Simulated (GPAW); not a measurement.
# 1T-MgBr2 monolayer: work function by functional and basis, part 2 of 2

Wanted: work functions and dipole of 1T-MgBr2 monolayer, with the cost of each level. Where a layer proves gapped, the work function hangs on where the smearing puts the Fermi level, and the band edges take its place.

GPAW 26.7.0; GPAW, PAW setups; layer in a repeated cell with vacuum, relaxation of atoms and in-plane cell (the session's first sound run).

So far, upper work function (eV): step 3 (plane waves, PBE) 4.95; step 5 (LDA) 5.21; step 6 (RPBE) 4.85; step 7 (GPAW, PAW setups) 5.03; step 8 (revPBE) 4.84.

## Step 9: Real-space grid: mode = "fd"

Level of this step: GPAW, PAW setups; slab in vacuum (GPAW).

A real-space grid is a second complete basis, so it checks the plane-wave result.

run.py reads:

```python
import json
import numpy as np
from ase import Atoms
from gpaw import GPAW

slab = Atoms(
    ['Br', 'Mg', 'Br'],
    positions=[
        [1.93905, 1.11951, 7.00000],
        [0.00000, -0.00000, 8.50980],
        [-0.00000, 2.23902, 10.01960]],
    cell=[[3.8781, 0.0, 0.0], [-1.93905, 3.35854, 0.0], [0.0, 0.0, 17.0196]],
    pbc=[True, True, False])

slab.calc = GPAW(mode='fd', h=0.18, xc='PBE', kpts={'size': (9, 9, 1), 'gamma': True},
                 occupations={'name': 'fermi-dirac', 'width': 0.05}, nbands='200%',
                 convergence={'density': 1e-05}, maxiter=200,
                 poissonsolver={'dipolelayer': 'xy'},
                 symmetry={'tolerance': 1e-3}, txt='slab.txt')
result = {}
energy = slab.get_potential_energy()
fermi = slab.calc.get_fermi_level()
v = slab.calc.get_electrostatic_potential().mean((0, 1)) - fermi
n = slab.calc.get_pseudo_density().mean((0, 1))
L = slab.cell[2, 2]
z = np.arange(len(v)) * L / len(v)
low, high = slab.positions[:, 2].min(), slab.positions[:, 2].max()
below, above = np.interp([low - 4.8, high + 4.8], z, v)
slopes = [np.interp(x, z, np.gradient(v, z)) for x in (low - 4.8, high + 4.8)]
eps = np.array([[slab.calc.get_eigenvalues(k, s) for k in range(len(slab.calc.get_ibz_k_points()))]
                for s in range(slab.calc.get_number_of_spins())]) - fermi
top, bottom = eps[eps < 0].max(), eps[eps > 0].min()
dipole = slab.get_dipole_moment()[2]
print(f'energy {energy:.4f} eV, Fermi level {fermi:.4f} eV, dipole {dipole:.5f} e A')
print(f'potential 4.8 A off the faces, from the Fermi level: lower {below:.4f} eV, upper {above:.4f} eV')
print(f'slope of the potential there: lower {slopes[0]:.5f}, upper {slopes[1]:.5f} eV/A')
print(f'nearest levels on the mesh: {top:.4f} and {bottom:.4f} eV')
print('magnetic moment', round(slab.get_magnetic_moment(), 3))
result.update(energy=energy, fermi=fermi, dipole=dipole, below=below, above=above, slopes=slopes, edges=[top, bottom],
              z=z.tolist(), v=v.tolist(), n=n.tolist(), positions=slab.positions.tolist(),
              forces=slab.get_forces(apply_constraint=False).tolist(), moments=slab.get_magnetic_moments().tolist())
json.dump(result, open('result.json', 'w'))
```

Launch:

```
> OMP_NUM_THREADS=1 OPENBLAS_NUM_THREADS=1 python run.py
```

What it wrote:

```text
energy -9.3955 eV, Fermi level -4.8998 eV, dipole 0.00000 e A
potential 4.8 A off the faces, from the Fermi level: lower 4.8998 eV, upper 4.8998 eV
slope of the potential there: lower -0.00003, upper 0.00003 eV/A
nearest levels on the mesh: -2.5165 and 2.2604 eV
magnetic moment 0.0
```

It took 66 s on 1 thread of Arm Neoverse V2, shared host; peak memory 0.47 GiB.

This step gave:

| Property | Result |
| --- | --- |
| dipole along the normal | 1.05e-7 e·Å |
| levels nearest the Fermi level on the mesh | -2.516, 2.260 eV from the Fermi level |
| upper work function | 4.900 eV |
| lower work function | 4.900 eV |
| upper ionisation energy | 7.416 eV |

Electrostatic potential energy of an electron (without an applied field's), less the Fermi level, planar mean against z:

```csv
z (Å),"electrostatic potential energy of an electron (without an applied field's), less the Fermi level, planar mean (eV)"
0,4.90
2,4.90
4,4.90
6,3.08
8,-3.29
10,-12.1
12,4.82
14,4.90
16,4.90
```

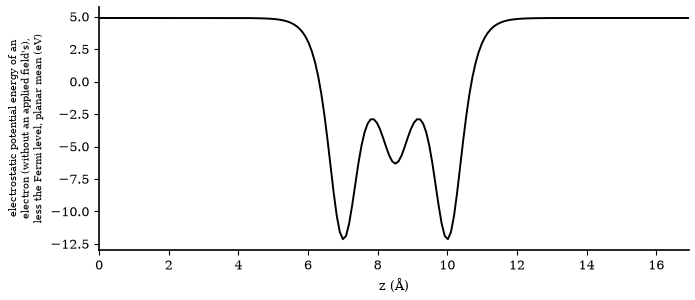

Electrostatic potential energy of an electron (without an applied field's), less the Fermi level, planar mean, plotted against z.

The highest filled level lies 2.52 eV under the Fermi level, so the ionisation energy from the upper face is 4.900 + 2.52 = 7.416 eV, against 7.416 eV in the base run.

## Step 10: Atomic orbitals: mode = "lcao"

Atom-centred orbitals end a few angstrom from the surface, which tests how much the density's tail matters.

Edit run.py of step 9 so:

```diff
@@ -14,4 +14,4 @@
 
-slab.calc = GPAW(mode='fd', h=0.18, xc='PBE', kpts={'size': (9, 9, 1), 'gamma': True},
-                 occupations={'name': 'fermi-dirac', 'width': 0.05}, nbands='200%',
+slab.calc = GPAW(mode='lcao', basis='dzp', h=0.18, xc='PBE', kpts={'size': (9, 9, 1), 'gamma': True},
+                 occupations={'name': 'fermi-dirac', 'width': 0.05}, nbands='120%',
                  convergence={'density': 1e-05}, maxiter=200,
```

What it wrote:

```text
energy -8.5679 eV, Fermi level -4.2182 eV, dipole 0.00000 e A
potential 4.8 A off the faces, from the Fermi level: lower 4.2182 eV, upper 4.2182 eV
slope of the potential there: lower -0.00000, upper 0.00000 eV/A
nearest levels on the mesh: -3.3957 and 1.6104 eV
magnetic moment 0.0
```

Wall time 22 s (1 thread); peak memory 0.26 GiB.

This step gave:

- dipole along the normal: 1.11e-7 e·Å
- levels nearest the Fermi level on the mesh: -3.396, 1.610 eV from the Fermi level
- upper work function: 4.218 eV
- lower work function: 4.218 eV
- upper ionisation energy: 7.614 eV

The highest filled level lies 3.40 eV under the Fermi level, so the ionisation energy from the upper face is 4.218 + 3.40 = 7.614 eV, against 7.416 eV in the base run.

## Step 11: The ladder

Times are for 1 thread of Arm Neoverse V2, shared host. Results by setting:

```csv
no.,run,upper ionisation energy (eV),time,memory (GiB)
1,pw,7.416,21 s,0.18
2,vdW DF2,7.734,31 s,0.32
3,LDA,7.616,21 s,0.18
4,RPBE,7.354,22 s,0.18
5,optPBE vdW,7.623,31 s,0.32
6,revPBE,7.345,22 s,0.19
7,fd,7.416,66 s,0.47
8,lcao,7.614,22 s,0.26
```

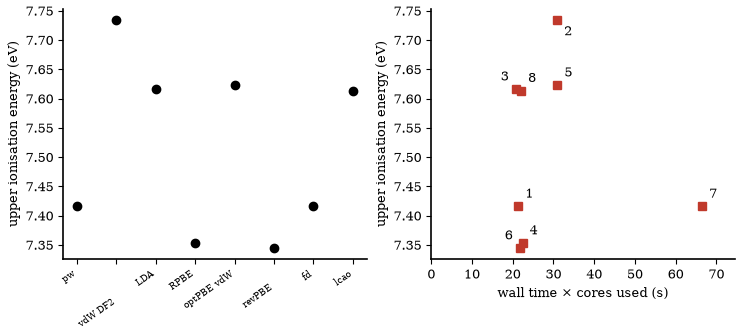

The series as plots; the last panel sets the first result against cost, with the runs numbered as in the table.

## Step 12: Side by side

Results and costs are gathered.

This step: comparison of work functions, dipole and cost (GPAW 26.7.0).

Ladder, by row:

```csv
step,code,"work function, upper (eV)","work function, lower (eV)",dipole (e Å),wall time (s),peak memory (GiB),threads
pw,GPAW,4.946,4.946,-2.54e-5,21.38,0.18,1
vdW-DF2,GPAW,5.102,5.102,-2.54e-5,30.92,0.32,1
LDA,GPAW,5.207,5.207,-2.57e-5,20.72,0.18,1
RPBE,GPAW,4.849,4.849,-2.53e-5,22.42,0.18,1
optPBE-vdW,GPAW,5.029,5.029,-2.54e-5,30.96,0.32,1
revPBE,GPAW,4.844,4.844,-2.54e-5,21.7,0.19,1
fd,GPAW,4.9,4.9,1.05e-7,66.5,0.47,1
lcao,GPAW,4.218,4.218,1.11e-7,22.05,0.26,1
```

## Step 13: A changed run

One more run, with changed settings.

This step: GPAW, PAW setups; slab in vacuum (GPAW 26.7.0).

Edit run.py of step 10 so:

```diff
@@ -3,3 +3,3 @@
 from ase import Atoms
-from gpaw import GPAW
+from gpaw import GPAW, PW
 
@@ -14,5 +14,5 @@
 
-slab.calc = GPAW(mode='lcao', basis='dzp', h=0.18, xc='PBE', kpts={'size': (9, 9, 1), 'gamma': True},
-                 occupations={'name': 'fermi-dirac', 'width': 0.05}, nbands='120%',
-                 convergence={'density': 1e-05}, maxiter=200,
+slab.calc = GPAW(mode=PW(400), xc='PBE', kpts={'size': (9, 9, 1), 'gamma': True},
+                 occupations={'name': 'fermi-dirac', 'width': 0.05}, nbands='80%',
+                 convergence={'density': 1e-05}, maxiter=75,
                  poissonsolver={'dipolelayer': 'xy'},
```

What it wrote:

```text
ValueError: Too few bands!  Electrons: 24.0, bands: 80%
```

Wall time 0.76 s (1 thread); peak memory 0.1 GiB.

The program refused the input before any cycle.

The program's message: “ValueError: Too few bands! Electrons: 24.0, bands: 80%”

The change that led to it: nbands = "80 % of the filled bands".

## Step 14: Outcome

```
work function, both faces (Fermi level placed in the gap by the smearing)        : 4.95 eV
ionisation energy from the upper face (highest filled level on the mesh)         : 7.42 eV
electron affinity from the upper face (lowest empty Kohn-Sham level on the mesh) : 2.64 eV
dipole along the normal                                                          : -2.5e-5 e Å, near the numerical noise
```

In words: With plane waves and PBE the ionisation energy from the upper face is 7.42 eV and the Kohn-Sham electron affinity 2.64 eV. The levels nearest the Fermi level on the mesh lie 4.78 eV apart, so the slab is gapped there: the smearing puts the Fermi level inside the gap, and from either face the ionisation energy is the work function plus 2.5 eV. Both are Kohn-Sham levels on the mesh, and semilocal gaps are too small, so the affinity tends to come out too large and the ionisation energy too small. Work functions of a gapped slab move with the place of the Fermi level in the gap; over the runs without a planted fault the highest filled level on the mesh lies 7.35 (revPBE) to 7.73 eV (vdW-DF2) under the upper vacuum level. The layer's cell and atoms come from the relaxation; spin-orbit coupling and temperature are left out.

[Logs are printed without paths, hosts, clocks, repeated set-up lines and the standing remarks that a program may print on its own settings, such as how far it seeks lower states.]

[Hosts, paths, dates, database ids (printed as entryN), source tags and the programs' standing remarks are cut or masked in the printed files.]
